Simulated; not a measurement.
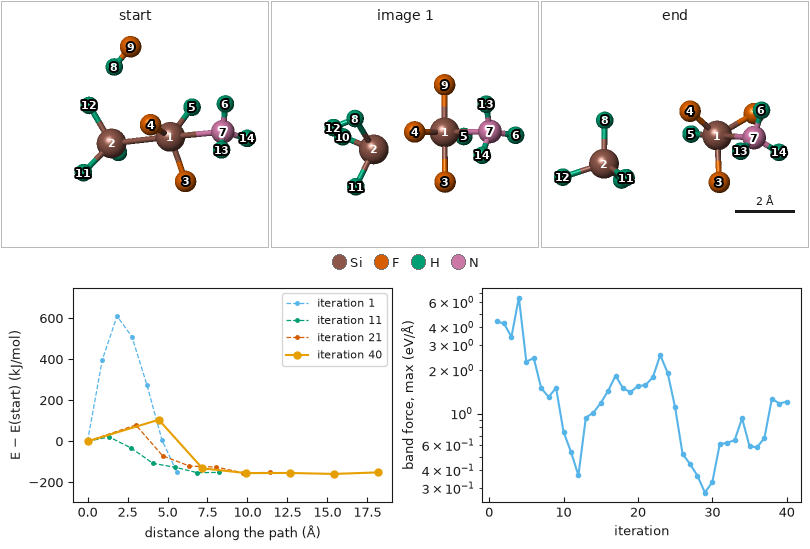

A search for the minimum-energy path of Si₂NH₈F₃ by the nudged elastic band. Images are numbered from 0 (start) to 6 (end). The plot follows the band through its iterations. Style: ball-and-stick. Shown at a tilt.

Computed with an electronic-structure code, RKS PBE0-D4/def2-SVP.

The input:
```yaml
crystal:
  periodic: [false, false, false]
  atoms:
    - {symbol: Si, position_ang: [-0.189396, -0.172006, -0.412114]}
    - {symbol: Si, position_ang: [-0.952315, -0.939653, 1.700604]}
    - {symbol: F, position_ang: [-1.130400, -1.092217, -1.349218]}
    - {symbol: F, position_ang: [1.344264, -0.652590, -0.252637]}
    - {symbol: H, position_ang: [-0.520695, 1.275743, -0.356252]}
    - {symbol: H, position_ang: [1.324199, 1.133385, -2.228355]}
    - {symbol: N, position_ang: [0.588539, 0.446993, -2.356340]}
    - {symbol: H, position_ang: [0.791843, 0.999940, 2.326801]}
    - {symbol: F, position_ang: [1.243965, 1.742754, 1.995009]}
    - {symbol: H, position_ang: [-2.373934, -0.579870, 1.968673]}
    - {symbol: H, position_ang: [-0.787866, -2.400470, 1.939299]}
    - {symbol: H, position_ang: [-0.177024, -0.280757, 2.814183]}
    - {symbol: H, position_ang: [0.978761, -0.341108, -2.861928]}
    - {symbol: H, position_ang: [-0.139939, 0.859959, -2.927826]}
basis:
  gaussian: {orbitals: def2-SVP}
hamiltonian: {xc: pbe0, dispersion: d4}
neb:
  images: 5
  climbing: true
  max_iterations: 40
  initial_path: idpp
  final_atoms:
    - {symbol: Si, position_ang: [0.035064, 0.840151, -0.702520]}
    - {symbol: Si, position_ang: [-0.914896, -1.134767, 2.726624]}
    - {symbol: F, position_ang: [-0.987602, -0.257452, -1.288801]}
    - {symbol: F, position_ang: [1.412063, 0.327566, -0.042423]}
    - {symbol: H, position_ang: [-0.691259, 1.154385, 0.547780]}
    - {symbol: H, position_ang: [1.919475, 0.934683, -2.543424]}
    - {symbol: N, position_ang: [1.067557, 0.388744, -2.477894]}
    - {symbol: H, position_ang: [0.095125, -0.134134, 3.150885]}
    - {symbol: F, position_ang: [0.015979, 2.312484, -1.354286]}
    - {symbol: H, position_ang: [-2.225547, -0.472839, 2.511706]}
    - {symbol: H, position_ang: [-0.474650, -1.796242, 1.472943]}
    - {symbol: H, position_ang: [-1.059149, -2.163549, 3.790957]}
    - {symbol: H, position_ang: [1.315281, -0.594098, -2.504593]}
    - {symbol: H, position_ang: [0.492559, 0.595168, -3.287055]}
```

Command:
```bash
dft run in.yaml --threads 5 --pin off --events-out ev --progress --plain --max-ram 66560MiB --backend cpu
```

### How did the profile develop, and is the result final?

The result isn't final. The band hadn't converged when the run stopped after 40 iterations. The largest component of the band force went from 4.4 to 1.2 eV/Å. The barrier read from it is provisional, though the highest image hardly moved in the last two iterations. The largest force component is 0.82 eV/Å at the start and 0.67 eV/Å at the end; unless such forces sit on atoms held in place, that end is no minimum, and the barrier measured from it can be far off. The first iteration put the highest image at 610.3 kJ/mol. The highest point, image 1, lies 105.2 kJ/mol above the start and 256.7 kJ/mol above the end; the end is at −151.4 kJ/mol relative to the start. Image 5 lies below both ends, at −158.9 kJ/mol, which may mean an intermediate minimum or an end that is no minimum.

The run took roughly 24 core-minutes on a shared host.

Hardware: 5 threads of AMD EPYC 7R13. The machine was shared, and the program was a development build.
